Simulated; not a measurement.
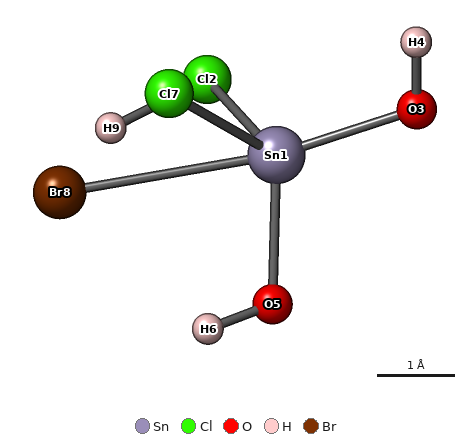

Figure 1. The starting structure (ball-and-stick view, seen at a tilt; atoms are numbered from 1 in the order of the input). Sticks mark near contacts. Bond lengths as drawn: Br–Sn 2.89 Å, Cl–H 1.62 Å, Cl–Sn 2.41 to 2.76 Å, H–O 1.01 Å and O–Sn 1.96 Å.

**Run report: SnH₃BrCl₂O₂, geometry relaxation**

System: SnH₃BrCl₂O₂.
Method: RKS PBE0-D4/def2-SVP.

The input holds or restrains some coordinates. It belongs to a series of runs on one base structure; here: pulled along the bonds that form and break, towards end A. Figures and captions count atoms from 1; the log counts them from 0 in places.

Log:
```
The last accepted step is kept in [file] (removed where the run ends without a failure and the disk answers)
Engine: dft, aarch64-unknown-linux-gnu
Functional definition: PBE0
  parameter a = 0.25
  parameter kappa = 0.804
  parameter beta = 0.06672455060314922
  exchange = (1 - a)*pbe_x(kappa = kappa, mu = beta*pi^2/3) + a*exact_x
  correlation = pbe_c(beta = beta)
1482 factors; integrals over basis functions are off by at most 2.7e-4 eV
mean field evaluation 1: about -105017.6724 eV, gradient 6.8e1 eV
mean field evaluation 2: about -104970.5793 eV, gradient 1.6e2 eV
mean field evaluation 4: about -105026.3306 eV, gradient 1.4e1 eV
mean field evaluation 8: about -105026.7619 eV, gradient 4.0e-1 eV
mean field evaluation 16: about -105026.7624 eV, gradient 1.1e-4 eV
mean field -105026.76237363 eV, -3859.6623275344 hartree, gradient 3.5e-5 eV, S^2 0.000000; 0 other end points of the search recorded, 0 dependent functions left out
the calculation of the forces begins
reference -105026.76240257 eV, -3859.6623285979 hartree; 55, 55 occupied and 82, 82 virtual orbitals, 1482 factors
relax step   1: F+E_penalty+E_count = -105027.05240705 eV  Δ(F+E_penalty+E_count) = +0.000e0 eV  max|allowed force component| = 2.914e0 eV/Å  E_restraint = 28.61960984 eV  max|allowed force component, restraints' pulls added| = 3.224e1 eV/Å  Δτ_max = 0.0000 Å  (32 SCF iters, accepted)
  distance Sn 0 - Br 7 = 2.8900 Å
  distance H 8 - Cl 1 = 1.6174 Å
  distance Sn 0 - Cl 1 = 2.7600 Å
  distance H 8 - Br 7 = 1.8107 Å
these checks for a lower state are left out or cut short: starts, cluster_reference, orbital_swaps, neighbouring_geometries, increment
1482 factors; integrals over basis functions are off by at most 3.3e-4 eV
mean field -105027.18316943 eV, -3859.6777914947 hartree, gradient 2.5e-5 eV, S^2 0.000000; 0 other end points of the search recorded, 0 dependent functions left out
[... from here on the field's lines of each further geometry are left out, up to the last ...]
relax step   2: F+E_penalty+E_count = -105027.46880356 eV  Δ(F+E_penalty+E_count) = -4.164e-1 eV  max|allowed force component| = 4.437e0 eV/Å  E_restraint = 12.98104726 eV  max|allowed force component, restraints' pulls added| = 2.229e1 eV/Å  Δτ_max = 0.1938 Å  (39 SCF iters, accepted)
relax step   3: F+E_penalty+E_count = -105027.91469709 eV  Δ(F+E_penalty+E_count) = -4.459e-1 eV  max|allowed force component| = 5.473e0 eV/Å  E_restraint = 4.03433779 eV  max|allowed force component, restraints' pulls added| = 1.041e1 eV/Å  Δτ_max = 0.1949 Å  (32 SCF iters, accepted)
relax step   4: F+E_penalty+E_count = -105028.51429282 eV  Δ(F+E_penalty+E_count) = -5.996e-1 eV  max|allowed force component| = 3.980e0 eV/Å  E_restraint = 0.50653751 eV  max|allowed force component, restraints' pulls added| = 4.783e0 eV/Å  Δτ_max = 0.1949 Å  (31 SCF iters, accepted)
relax step   5: F+E_penalty+E_count = -105029.07978651 eV  Δ(F+E_penalty+E_count) = -5.655e-1 eV  max|allowed force component| = 1.175e0 eV/Å  E_restraint = 0.04287204 eV  max|allowed force component, restraints' pulls added| = 4.772e-1 eV/Å  Δτ_max = 0.1946 Å  (31 SCF iters, accepted)
relax step   6: F+E_penalty+E_count = -105029.17748525 eV  Δ(F+E_penalty+E_count) = -9.770e-2 eV  max|allowed force component| = 1.092e0 eV/Å  E_restraint = 0.03699744 eV  max|allowed force component, restraints' pulls added| = 2.279e-1 eV/Å  Δτ_max = 0.2000 Å  (30 SCF iters, accepted)
relax step   7: F+E_penalty+E_count = -105029.18931917 eV  Δ(F+E_penalty+E_count) = -1.183e-2 eV  max|allowed force component| = 1.082e0 eV/Å  E_restraint = 0.03793971 eV  max|allowed force component, restraints' pulls added| = 1.797e-1 eV/Å  Δτ_max = 0.0229 Å  (32 SCF iters, accepted)
relax step   8: F+E_penalty+E_count = -105029.22902036 eV  Δ(F+E_penalty+E_count) = -3.970e-2 eV  max|allowed force component| = 1.019e0 eV/Å  E_restraint = 0.04570389 eV  max|allowed force component, restraints' pulls added| = 4.442e-1 eV/Å  Δτ_max = 0.1480 Å  (30 SCF iters, accepted)
relax step   9: F+E_penalty+E_count = -105029.22984250 eV  Δ(F+E_penalty+E_count) = -8.221e-4 eV  max|allowed force component| = 1.020e0 eV/Å  E_restraint = 0.04559918 eV  max|allowed force component, restraints' pulls added| = 4.595e-1 eV/Å  Δτ_max = 0.0073 Å  (25 SCF iters, accepted)
relax step  10: F+E_penalty+E_count = -105029.17542914 eV  Δ(F+E_penalty+E_count) = +5.441e-2 eV  max|allowed force component| = 1.791e0 eV/Å  E_restraint = 0.03268497 eV  max|allowed force component, restraints' pulls added| = 1.791e0 eV/Å  Δτ_max = 0.1956 Å  (31 SCF iters, rejected (line search))
relax step  11: F+E_penalty+E_count = -105029.24188400 eV  Δ(F+E_penalty+E_count) = -1.204e-2 eV  max|allowed force component| = 1.035e0 eV/Å  E_restraint = 0.04044689 eV  max|allowed force component, restraints' pulls added| = 1.084e-1 eV/Å  Δτ_max = 0.0930 Å  (32 SCF iters, accepted)
relax step  12: F+E_penalty+E_count = -105029.24765869 eV  Δ(F+E_penalty+E_count) = -5.775e-3 eV  max|allowed force component| = 1.036e0 eV/Å  E_restraint = 0.04014711 eV  max|allowed force component, restraints' pulls added| = 2.642e-1 eV/Å  Δτ_max = 0.0984 Å  (31 SCF iters, accepted)
the calculation of the forces begins
reference -105028.97392395 eV, -3859.7436005095 hartree; 55, 55 occupied and 82, 82 virtual orbitals, 1483 factors
relax step  13: F+E_penalty+E_count = -105029.25051193 eV  Δ(F+E_penalty+E_count) = -2.853e-3 eV  max|allowed force component| = 1.023e0 eV/Å  E_restraint = 0.04073561 eV  max|allowed force component, restraints' pulls added| = 1.184e-1 eV/Å  Δτ_max = 0.0367 Å  (32 SCF iters, accepted)
```

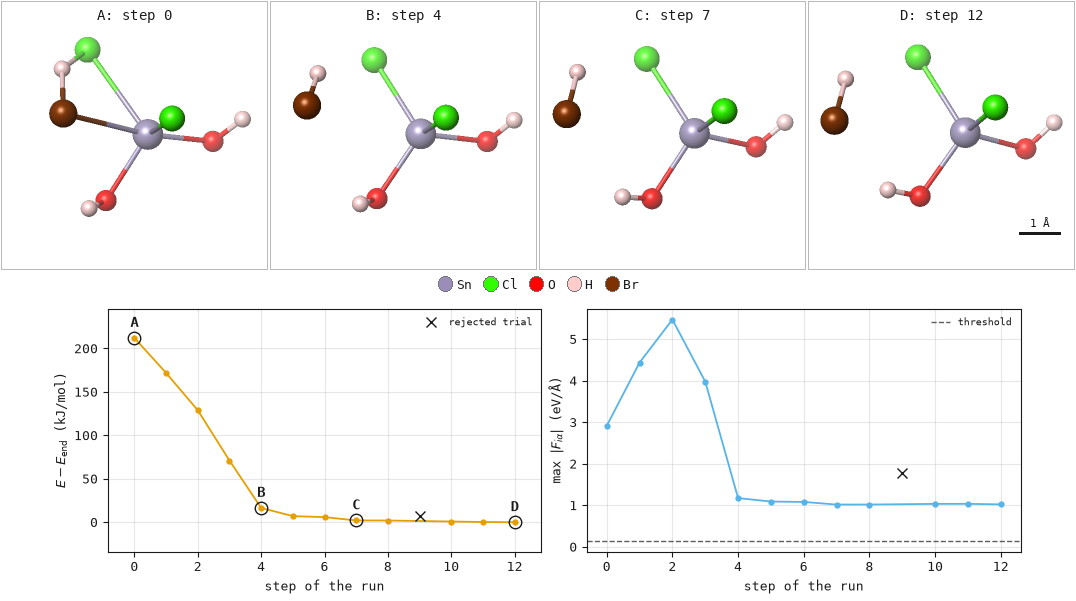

Figure 2. Frames of the restrained relaxation (ball-and-stick view, seen at a tilt) above the curves, on which the letters mark them (the first geometry is step 0 here and step 1 in the log).

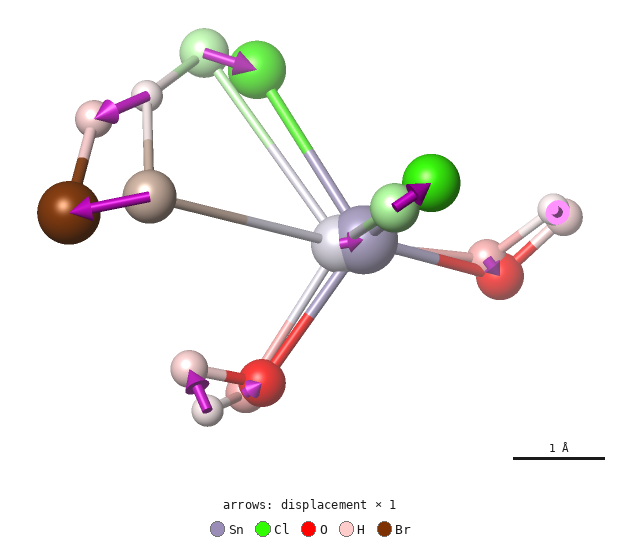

Figure 3. Start (faint) and end (solid) with the displacements as pink arrows, at true length (ball-and-stick view, seen at a tilt). The two geometries are laid on each other by the best rigid fit. Over 12 geometry steps the energy falls by 212.1 kJ/mol. The largest force component goes from 2.9 to 1 eV/Å. The line search rejected the trial step at point 9 (counted from 0) and went back. Br8 moves most after the best rigid fit: 0.91 Å. By element the largest moves are Br 0.91 Å, H 0.77 Å, Cl 0.62 Å, Sn 0.27 Å, O 0.25 Å. Among the contacts that change: Cl2–H9 1.617 → 2.570 Å, Sn1–Br8 2.890 → 3.792 Å, Sn1–Cl2 2.760 → 2.394 Å, Br8–H9 1.811 → 1.501 Å. Bonds break: Sn1–Br8 (2.89 → 3.79 Å). Among the angles that change: O5–Sn1–Cl7 109.5° → 114.9°, O3–Sn1–O5 109.5° → 105.7°, Cl2–Sn1–Cl7 109.5° → 106.4°. (Atoms are counted from 1 in the order of the input.)

```
  distance Sn 0 - Br 7 = 3.7923 Å
  distance H 8 - Cl 1 = 2.5705 Å
  distance Sn 0 - Cl 1 = 2.3937 Å
  distance H 8 - Br 7 = 1.5005 Å
1483 factors; integrals over basis functions are off by at most 6.3e-4 eV
mean field -105028.97389360 eV, -3859.7435993944 hartree, gradient 1.8e-5 eV, S^2 0.000000; 1 other end points of the search recorded, 0 dependent functions left out
the calculation of the forces begins
reference -105028.97392395 eV, -3859.7436005096 hartree; 55, 55 occupied and 82, 82 virtual orbitals, 1483 factors
Total energy: -105029.25054227 eV, -3859.7537660455 hartree
Atom 0 at     0.152148    -0.173939    -0.123203 Å, force     0.052774     0.019811     0.466325 eV/Å
Atom 1 at     0.295559    -0.258476     2.264741 Å, force    -0.124224     0.005411    -0.484666 eV/Å
Atom 2 at     1.943226     0.093622    -0.853744 Å, force     0.033459    -0.035754    -0.003236 eV/Å
Atom 3 at     2.489879    -0.700414    -0.779967 Å, force    -0.031742     0.039439    -0.003479 eV/Å
Atom 4 at    -0.884843     1.374904    -0.688753 Å, force     0.046922    -0.020453    -0.013685 eV/Å
Atom 5 at    -1.776383     1.331851    -0.309325 Å, force    -0.017677    -0.010387     0.010888 eV/Å
Atom 6 at    -0.703982    -2.227416    -0.803289 Å, force     0.011016    -0.005700    -0.000584 eV/Å
Atom 7 at    -3.383135    -0.007838     1.239074 Å, force     1.023432    -0.131940     1.013080 eV/Å
Atom 8 at    -2.272369    -0.147293     2.238267 Å, force    -0.993960     0.139572    -0.984643 eV/Å
Dipole moment:     0.007826    -0.225701     0.153962 e Å
```

Trajectory as extended XYZ (Å, eV, eV/Å), 13 frames, from step=1 to step=13:
```
9
Properties=species:S:1:pos:R:3:forces:R:3 step=1 energy=-105027.05241
Sn    0.0000    0.0000    0.0000   -1.7862  -0.7555   0.2257
Cl    0.0000    0.0000    2.7600   -0.2238  -0.0782  -1.3755
O     1.8483    0.0000   -0.6527    0.5108  -1.6919   0.1199
H     2.1646   -0.9521   -0.7693   -0.5869   1.7427   0.2504
O    -0.9232    1.5994   -0.6527   -0.8496  -0.0040  -0.6333
H    -1.8810    1.3686   -0.8751    1.7483   0.2273   0.7334
Cl   -1.1351   -1.9666   -0.8025    2.4439  -0.9046  -1.4791
Br   -2.6985   -0.4895    0.9113   -0.8944   1.4415   2.9139
H    -1.5150   -0.2748    2.2648   -0.3621   0.0228  -0.7554
9
Properties=species:S:1:pos:R:3:forces:R:3 step=2 energy=-105027.46880
Sn    0.1228    0.0246    0.0276   -4.4373  -0.4379   1.0765
Cl    0.1433    0.0256    2.7107   -0.0131  -0.0347  -1.9776
O     1.8697   -0.0056   -0.6566    2.2444  -1.1164  -0.6415
H     2.1624   -0.9454   -0.7682   -0.1440   1.0582   0.0695
O    -0.9192    1.5953   -0.6546   -0.1203  -0.6368  -0.0550
H    -1.8687    1.3677   -0.8683    1.4300  -0.0333   0.6413
Cl   -1.1078   -1.9690   -0.8133    2.1173   0.4245  -0.3441
Br   -2.8593   -0.5039    1.0185    0.4250   0.9869   2.7383
H    -1.6830   -0.3043    2.1881   -1.5020  -0.2104  -1.5073
9
Properties=species:S:1:pos:R:3:forces:R:3 step=3 energy=-105027.91470
Sn    0.2071    0.0479    0.0677   -5.4727  -0.2325   1.2344
Cl    0.2943    0.0525    2.6373   -0.0368  -0.0111  -1.9675
O     1.9051   -0.0122   -0.6684    2.6841  -0.3327  -0.9626
H     2.1671   -0.9413   -0.7699    0.2377   0.1823  -0.1123
O    -0.9134    1.5830   -0.6495    0.5189  -0.7211   0.2898
H    -1.8538    1.3639   -0.8607    1.0480  -0.2594   0.5304
Cl   -1.0825   -1.9506   -0.8067    1.8951   0.9098   0.1670
Br   -2.9956   -0.5218    1.0974    0.5433   0.6823   2.0245
H    -1.8682   -0.3364    2.1366   -1.4175  -0.2175  -1.2039
9
Properties=species:S:1:pos:R:3:forces:R:3 step=4 energy=-105028.51429
Sn    0.2401    0.0692    0.0858   -3.9796  -0.4160   0.3003
Cl    0.4011    0.0728    2.5252   -0.1482  -0.0004  -1.2585
O     1.9593   -0.0159   -0.6881    1.5001   0.1705  -0.5218
H     2.1872   -0.9463   -0.7790    0.3268  -0.2595  -0.1700
O    -0.8900    1.5693   -0.6367    0.6186  -0.4310   0.3496
H    -1.8224    1.3490   -0.8434    0.6989  -0.3161   0.3985
Cl   -1.0230   -1.9095   -0.7884    1.4631   0.9839   0.4292
Br   -3.1714   -0.5414    1.1792    0.6947   0.4577   1.3580
H    -2.0209   -0.3622    2.1291   -1.1744  -0.1890  -0.8854
9
Properties=species:S:1:pos:R:3:forces:R:3 step=5 energy=-105029.07979
Sn    0.1776    0.0407    0.0119   -0.2486   0.0635   0.5270
Cl    0.3947    0.0718    2.3944   -0.2502  -0.0527  -0.6341
O     1.9882   -0.0170   -0.6955    0.2298   0.0648  -0.0776
H     2.2295   -0.9469   -0.8067    0.1240   0.0186  -0.0651
O    -0.8406    1.5821   -0.6214   -0.0818   0.0121  -0.0141
H    -1.7623    1.3225   -0.7931    0.2163   0.0412   0.1273
Cl   -0.8651   -1.8794   -0.7707    0.0987  -0.2842  -0.0363
Br   -3.3313   -0.5195    1.2880    1.0866   0.2846   1.0088
H    -2.1305   -0.3693    2.1770   -1.1749  -0.1479  -0.8359
9
Properties=species:S:1:pos:R:3:forces:R:3 step=6 energy=-105029.17748
Sn    0.1801   -0.0363   -0.0681   -0.1476  -0.0859   0.5626
Cl    0.3094   -0.0576    2.3204   -0.1191  -0.0214  -0.5340
O     2.0222    0.0412   -0.7159   -0.0042   0.0849  -0.0642
H     2.3756   -0.8495   -0.8478   -0.0225   0.0374   0.0035
O    -0.8520    1.5145   -0.6548   -0.0089  -0.0184  -0.0927
H    -1.8057    1.3265   -0.6619    0.2137  -0.0407   0.1321
Cl   -0.7722   -2.0351   -0.7951    0.0878  -0.0301  -0.0020
Br   -3.3479   -0.3292    1.2903    1.0498   0.0940   1.0866
H    -2.2495   -0.2895    2.3165   -1.0491  -0.0198  -1.0918
9
Properties=species:S:1:pos:R:3:forces:R:3 step=7 energy=-105029.18932
Sn    0.1738   -0.0529   -0.0689   -0.1209  -0.0655   0.5524
Cl    0.3051   -0.0712    2.3191   -0.1215  -0.0295  -0.5284
O     2.0092    0.0517   -0.7274   -0.0251   0.1797  -0.0454
H     2.3846   -0.8293   -0.8431    0.0353  -0.0827  -0.0120
O    -0.8427    1.5023   -0.6648    0.1035   0.0233  -0.0892
H    -1.7966    1.3353   -0.6482    0.0451  -0.0647   0.1267
Cl   -0.7647   -2.0565   -0.7978    0.0711  -0.0302   0.0084
Br   -3.3536   -0.3111    1.2948    1.0546   0.0774   1.0700
H    -2.2549   -0.2834    2.3202   -1.0420  -0.0077  -1.0824
9
Properties=species:S:1:pos:R:3:forces:R:3 step=8 energy=-105029.22902
Sn    0.1482   -0.1165   -0.0938   -0.0068   0.0072   0.4388
Cl    0.2865   -0.1365    2.2927   -0.1300  -0.0425  -0.4923
O     1.9589    0.0907   -0.7859   -0.0517   0.2637  -0.0377
H     2.4411   -0.7402   -0.7792    0.1516  -0.2334   0.0005
O    -0.8410    1.4306   -0.7446    0.4308   0.0253  -0.1058
H    -1.7730    1.3632   -0.5264   -0.4442  -0.0481   0.1802
Cl   -0.7151   -2.1517   -0.8211    0.0060  -0.0221   0.0551
Br   -3.3693   -0.1650    1.3123    1.0188  -0.1022   0.9791
H    -2.2764   -0.2896    2.3299   -0.9745   0.1520  -1.0179
9
Properties=species:S:1:pos:R:3:forces:R:3 step=9 energy=-105029.22984
Sn    0.1480   -0.1187   -0.0953   -0.0064   0.0076   0.4386
Cl    0.2872   -0.1412    2.2912   -0.1301  -0.0408  -0.4916
O     1.9581    0.0896   -0.7887   -0.0642   0.2801  -0.0387
H     2.4428   -0.7393   -0.7777    0.1620  -0.2503   0.0019
O    -0.8417    1.4291   -0.7436    0.4470   0.0238  -0.1112
H    -1.7722    1.3641   -0.5192   -0.4595  -0.0482   0.1850
Cl   -0.7164   -2.1538   -0.8217    0.0063  -0.0216   0.0539
Br   -3.3696   -0.1609    1.3109    1.0200  -0.0999   0.9791
H    -2.2761   -0.2839    2.3279   -0.9751   0.1491  -1.0169
9
Properties=species:S:1:pos:R:3:forces:R:3 step=10 energy=-105029.17543 accepted=F
Sn    0.1409   -0.1704   -0.1329    0.0372  -0.0684   0.3428
Cl    0.2778   -0.2274    2.2568   -0.1225   0.0004  -0.5008
O     1.9322    0.0957   -0.8624    0.5582  -0.6637   0.1233
H     2.5113   -0.6862   -0.7267   -0.5001   0.6536  -0.1122
O    -0.8636    1.3629   -0.7956   -1.7905   0.0927   1.0110
H    -1.7637    1.4042   -0.3280    1.7329  -0.1228  -0.9105
Cl   -0.6990   -2.2337   -0.8256    0.0305   0.0668   0.0704
Br   -3.3808   -0.0287    1.2863    1.1096  -0.1940   1.0915
H    -2.2950   -0.2314    2.3118   -1.0554   0.2353  -1.1155
9
Properties=species:S:1:pos:R:3:forces:R:3 step=11 energy=-105029.24188
Sn    0.1537   -0.1406   -0.1074    0.0093   0.0042   0.4530
Cl    0.2895   -0.1905    2.2811   -0.1210  -0.0196  -0.4973
O     1.9568    0.0939   -0.8166   -0.0066   0.0825  -0.0228
H     2.4691   -0.7227   -0.7859    0.0320  -0.0599   0.0073
O    -0.8606    1.4062   -0.7209    0.0063  -0.0186  -0.0071
H    -1.7829    1.3493   -0.4280    0.0202  -0.0269   0.0558
Cl   -0.7092   -2.1870   -0.8061    0.0194   0.0023   0.0306
Br   -3.3757   -0.0904    1.2755    1.0342  -0.1291   1.0160
H    -2.2807   -0.2332    2.2921   -0.9937   0.1652  -1.0355
9
Properties=species:S:1:pos:R:3:forces:R:3 step=12 energy=-105029.24766
Sn    0.1532   -0.1613   -0.1205    0.0399   0.0126   0.4442
Cl    0.2950   -0.2367    2.2679   -0.1251   0.0071  -0.4929
O     1.9485    0.0893   -0.8474    0.0225  -0.0102  -0.0029
H     2.4863   -0.7105   -0.7758   -0.0253   0.0246   0.0000
O    -0.8793    1.3817   -0.7131   -0.2275  -0.0280   0.1310
H    -1.7761    1.3499   -0.3299    0.2642  -0.0144  -0.0998
Cl   -0.7092   -2.2124   -0.8005    0.0131  -0.0132   0.0078
Br   -3.3818   -0.0348    1.2490    1.0365  -0.1305   1.0166
H    -2.2764   -0.1802    2.2541   -0.9983   0.1521  -1.0039
9
Properties=species:S:1:pos:R:3:forces:R:3 step=13 energy=-105029.25051
Sn    0.1521   -0.1739   -0.1232    0.0528   0.0198   0.4663
Cl    0.2956   -0.2585    2.2647   -0.1242   0.0054  -0.4847
O     1.9432    0.0936   -0.8537    0.0335  -0.0358  -0.0032
H     2.4899   -0.7004   -0.7800   -0.0317   0.0394  -0.0035
O    -0.8848    1.3749   -0.6888    0.0469  -0.0205  -0.0137
H    -1.7764    1.3319   -0.3093   -0.0177  -0.0104   0.0109
Cl   -0.7040   -2.2274   -0.8033    0.0110  -0.0057  -0.0006
Br   -3.3831   -0.0078    1.2391    1.0234  -0.1319   1.0131
H    -2.2724   -0.1473    2.2383   -0.9940   0.1396  -0.9846
```

This output came from the following input.

Input:
```yaml
crystal:
  periodic: [false, false, false]
  atoms:
    - { symbol: Sn, position_ang: [0.0, 0.0, 0.0] }
    - { symbol: Cl, position_ang: [0.0, 0.0, 2.76] }
    - { symbol: O, position_ang: [1.8483, 0.0, -0.6527] }
    - { symbol: H, position_ang: [2.1646, -0.9521, -0.7693] }
    - { symbol: O, position_ang: [-0.9232, 1.5994, -0.6527] }
    - { symbol: H, position_ang: [-1.881, 1.3686, -0.8751] }
    - { symbol: Cl, position_ang: [-1.1351, -1.9666, -0.8025] }
    - { symbol: Br, position_ang: [-2.6985, -0.4895, 0.9113] }
    - { symbol: H, position_ang: [-1.515, -0.2748, 2.2648] }
basis:
  gaussian: { orbitals: def2-SVP }
hamiltonian:
  xc: pbe0
  dispersion: d4
relax:
  f_tol: 0.15
  max_steps: 25
  restrain:
    - { distance: [0, 7], at: 3.79, k: 30.0 }
    - { distance: [8, 1], at: 2.57, k: 30.0 }
    - { distance: [0, 1], at: 2.41, k: 30.0 }
    - { distance: [8, 7], at: 1.55, k: 30.0 }
```

Command:
```bash
dft run input.yaml --threads 4 --pin off --max-ram 5120MiB --backend cpu --events-out ev --progress --plain --runs-dir out
```

Summary:

| quantity | value |
| --- | --- |
| outcome | converged under the restraints of the input |
| total energy | −105029.2505 eV |
| mean-field energy | −105028.9739 eV |
| largest force (length of the vector) at the end, held atoms and coordinates included | 1.446 eV/Å |
| hardware | 4 threads of Arm Neoverse V1, 24 GiB of memory available, shared host |
| wall time | 50 s (CPU time 3.2 min) |
| peak memory | 0.45 GiB |
